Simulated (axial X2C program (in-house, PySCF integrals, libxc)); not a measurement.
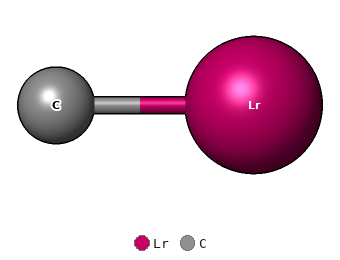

*The molecule at the reference distance of 2.110 Å.*

# Relativistic diatomic calculation for LrC⁻

- system: LrC⁻, single determinant with Ω = 2. The distance is the PBE0 minimum at charge −1.
- method: expectation values, HF and Kohn-Sham, two-component X2C with atomic mean-field Coulomb and Gaunt terms, Lr dyall-cv3z, C dyall-av3z (cores contracted) (axial X2C program (in-house, PySCF integrals, libxc))

## Input file
```
{"zs": [103, 6], "q": -1, "bas": ["dyall-cv3z", "dyall-av3z"], "r0": 2.08, "levels": ["PBE0", "HF", "TPSSh", "LDA", "r2SCAN"], "nst": 2}
```

The line is the task of a batch: nuclear charges, charge, bases, the levels to run, a first guess of the distance and further settings. This report covers the levels named above. The log is that of the reference distance.

Hardware: 1 thread of Arm Neoverse V1, 24 GiB of memory available, shared host.

The run was one of a batch that the task file lists, launched with:
```bash
python <driver script> task.json out
```

## Log
```
two-component X2C + atomic mean field  PBE0
basis functions 273  fitting functions 1288  grid points 5078
iter        total energy     max residual
   1     -37689.883675054     6.79e+01
   2     -37691.637771237     5.30e+01
   3     -37692.972082160     4.29e+00
   4     -37693.328379773     1.01e+01
   5     -37693.460540370     2.90e+00
   6     -37693.468809048     3.66e+00
   7     -37693.519438527     1.88e+00
   8     -37693.525818768     6.43e-01
   9     -37693.527421167     3.05e-01
  10     -37693.527635408     4.01e-01
  11     -37693.527914188     7.29e-02
  12     -37693.527987557     7.85e-02
  13     -37693.528021661     5.14e-02
  14     -37693.528032334     2.26e-02
  15     -37693.528035607     1.49e-02
  16     -37693.528036805     1.85e-02
  17     -37693.528037767     8.37e-03
  18     -37693.528038111     3.25e-03
  19     -37693.528038292     2.41e-03
  20     -37693.528038373     3.32e-03
  21     -37693.528038404     1.65e-03
  22     -37693.528038416     1.37e-03
  23     -37693.528038422     1.04e-03
  24     -37693.528038425     7.52e-04
  25     -37693.528038427     2.83e-04
  26     -37693.528038429     1.72e-04
  27     -37693.528038429     1.91e-04
  28     -37693.528038429     8.27e-05
  29     -37693.528038430     7.82e-05
  30     -37693.528038430     5.93e-05
  31     -37693.528038430     4.15e-05
  32     -37693.528038430     3.54e-05
  33     -37693.528038430     1.41e-05
  34     -37693.528038430     2.72e-05
  35     -37693.528038430     9.68e-06
converged
one-electron -51232.27809091  Coulomb 14041.81533633  exact exchange -150.11876396  xc functional -462.03082207  nuclear repulsion 154.99123998  atomic mean-field constant -45.90693780
```

## Expectation values by level of theory

```
                                             quantity    PBE0      HF   TPSSh     LDA  r2SCAN
effective field for an electron dipole moment (GV/cm)    78.0     117    71.9    34.8    85.0
           field gradient at the first nucleus (a.u.)   −11.2   −12.4   −11.2   −10.6   −11.0
          field gradient at the second nucleus (a.u.)  0.0265  −0.124  0.0175  0.0176  0.0166
                           A∥/gI, first nucleus (MHz)     563    1960     593     330     666
                          A∥/gI, second nucleus (MHz)    60.9    37.7    66.0    62.1    61.0
```

Each column comes from one determinant with 2 or more unpaired spinors, which can mix states, in a basis with contracted cores. The levels disagree widely: the effective field runs from 34.8 to 117 GV/cm, A∥/gI at the first nucleus runs from 330 to 1960 MHz and the field gradient at the second nucleus runs from −0.124 to 0.0265 a.u. They may not all have settled in the same state, and these values aren't reliable properties of the molecule.

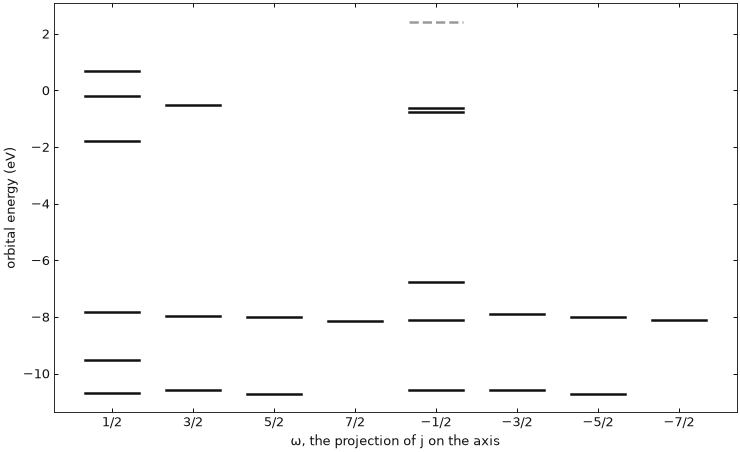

*Orbital energies (PBE0) near the frontier at 2.11 Å, filled (solid) and empty (dashed).*

The highest filled spinor (1/2; 56 % C p, 28 % Lr d) lies at 0.70 eV, the lowest empty one (−1/2; 72 % Lr p, 20 % Lr d) at 2.42 eV. A filled level above zero is held only by the finite basis .

## Summary

- outcome: converged; the levels of theory disagree widely; a filled level lies above zero
- wall time: 18 s
- peak memory: 0.58 GiB

## Remarks

The highest filled level (PBE0, up to 0.70 eV) lies above zero. That is common for anions, where the functional's self-interaction leaves the outer electrons unbound; only the finite basis holds them, so such levels depend on it.
